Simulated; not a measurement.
# AgBr: infrared and Raman lines

AgBr (space group P6₃/mmc, No. 194); a = 4.267 Å and c = 6.360 Å. The modes were computed with PBE by linear response (a plane-wave cutoff of 420 eV and 6 × 6 × 4 k-points), at the computed lattice constants. Each line is drawn with a width of 4 cm⁻¹, chosen for the plot; the lines are those of transverse modes, and the longitudinal ones of polar modes lie higher.

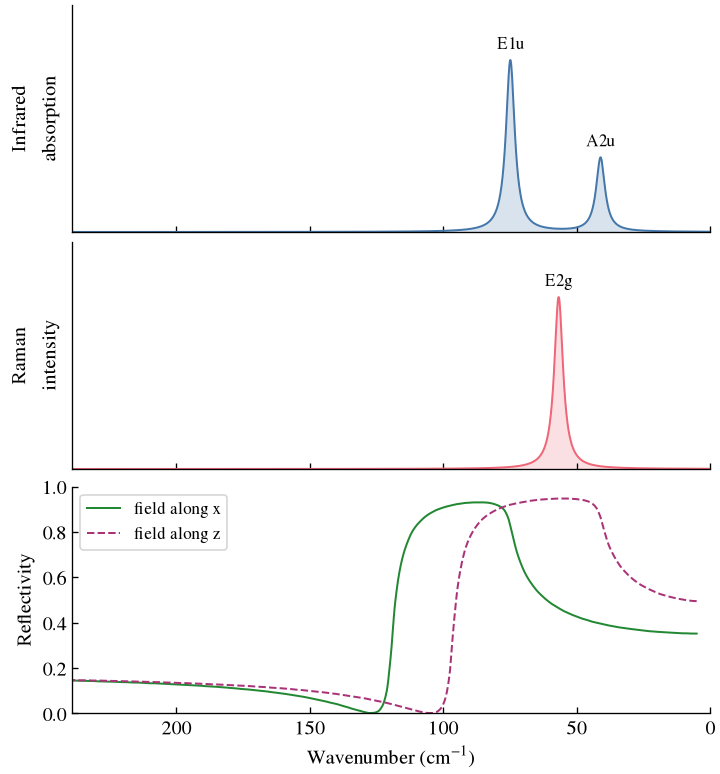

Of the 12 modes at the zone centre three are acoustic. The other 9 lie at six frequencies. In the infrared spectrum the E1u mode at 74.8 cm⁻¹ stands out. Only the E2g mode at 56.7 cm⁻¹ shows in the Raman spectrum. The crystal has a centre of inversion, so no mode shows in both spectra. The modes at 44, 80 and 118 cm⁻¹ have next to no strength in either spectrum. With the field along x more than 80 % of the light is reflected from about 75 to 110 cm⁻¹: the reststrahlen band. The reflectivity treats each mode as an oscillator whose damping is assumed to be 2 % of its frequency. Away from the zone centre this structure has imaginary frequencies with PBE, so it isn't stable at this level.

```
frequency (cm⁻¹)  modes  infrared (strongest = 100)  Raman (strongest = 100)
            41.0      1                          43                        0
            43.5      2                           0                        0
            56.7      2                           0                      100
            74.8      2                         100                        0
            79.7      1                           0                        0
           118.1      1                           0                        0
```

This is a hypothetical crystal: its structure was drawn up for calculations, not measured.

Measured cost: 18 min on 4 threads of Arm Neoverse N1, shared host (DFPT phonons and Raman tensors, PBE, AgBr, 4 atoms, k-mesh 6×6×4, cutoff 420 eV).
